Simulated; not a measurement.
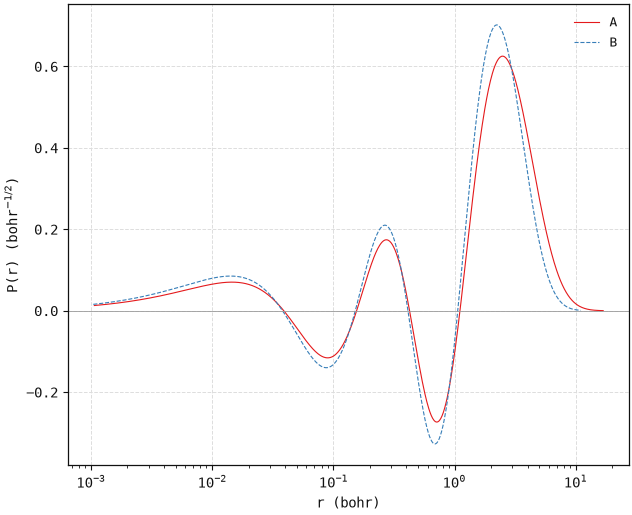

Two nuclei with the same 47 electrons, [Kr] 4d10 5s1 (high spin), were computed: Ag; Cd⁺. The calculation used the in-house radial solver at this level: scalar-relativistic Kohn-Sham, LDA (Slater exchange, Perdew-Wang correlation), spin-polarised, spherical densities, finite nucleus.

The plot shows P(r) = r R(r) of the 5s up orbital in both runs (large components where relativistic).

Assign A and B.

A is Ag (⟨r⟩ = 3.09 bohr, eigenvalue −4.98 eV); B is Cd⁺ (⟨r⟩ = 2.61 bohr, eigenvalue −13.8 eV). The larger nuclear charge pulls the orbital in.

Cost: of two timed runs behind this, the shorter took 8.9 s of wall time and the longer 11 s, on one thread (processor not recorded).
